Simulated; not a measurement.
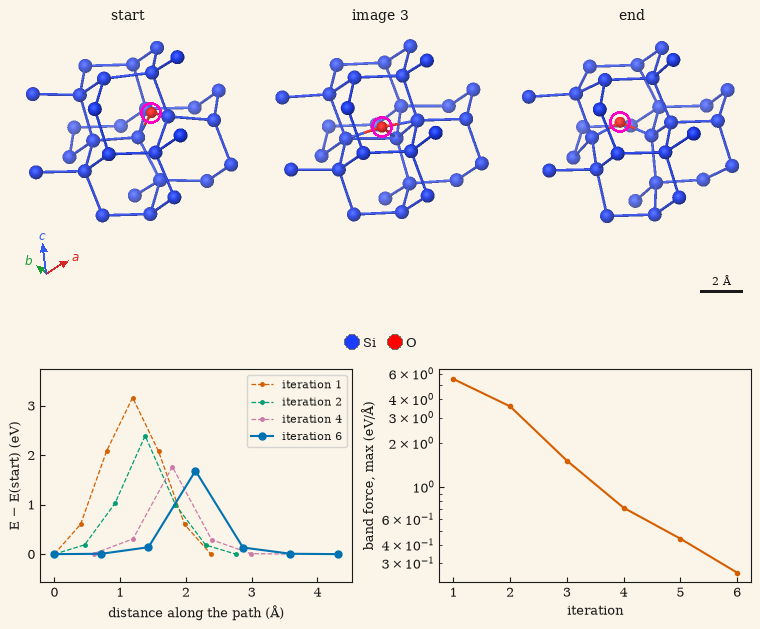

NEB run on Si with an interstitial O (17 atoms in the cell). Images are numbered from 0 (start) to 6 (end). The plot follows the band through its iterations. A ball-and-stick model of the atoms within 5.2 Å of the middle of the path, seen slightly off an axis. The moving atom is ringed, with any periodic copies. Bonds to atoms that aren't drawn are left out.

These are results of an electronic-structure code, DFT r2SCAN, scalar-relativistic, plane waves, PAW, not measurements. Set-up: plane-wave cutoff 500 eV; k-point mesh 2 × 2 × 2; Gaussian smearing 0.05 eV; spin collinear; 5 movable images; climbing image; force threshold 0.05 eV/Å; iteration limit 6; starting path by image-dependent pair potential.

Judge this run.

Answer. The result isn't final. The band hadn't converged when the run stopped after 6 iterations. The largest component of the band force went from 5.5 to 0.26 eV/Å. The barrier read from it is provisional: over the last two iterations the highest image moved from 1.77 eV to 1.69 eV. The first iteration put the highest image at 3.17 eV. The barrier is about 1.69 eV in both directions, with image 3 at the top; the ends have the same energy.

Limits of the set-up: the periodic images lie only 7.7 Å apart, so the values are limited by the cell's size.

The run took 8.5 min on 4 threads of Intel(R) Xeon(R) Platinum 8259CL CPU @ 2.50GHz (Skylake/Cascade Lake), with other jobs on the host, peak memory 3.5 GiB.
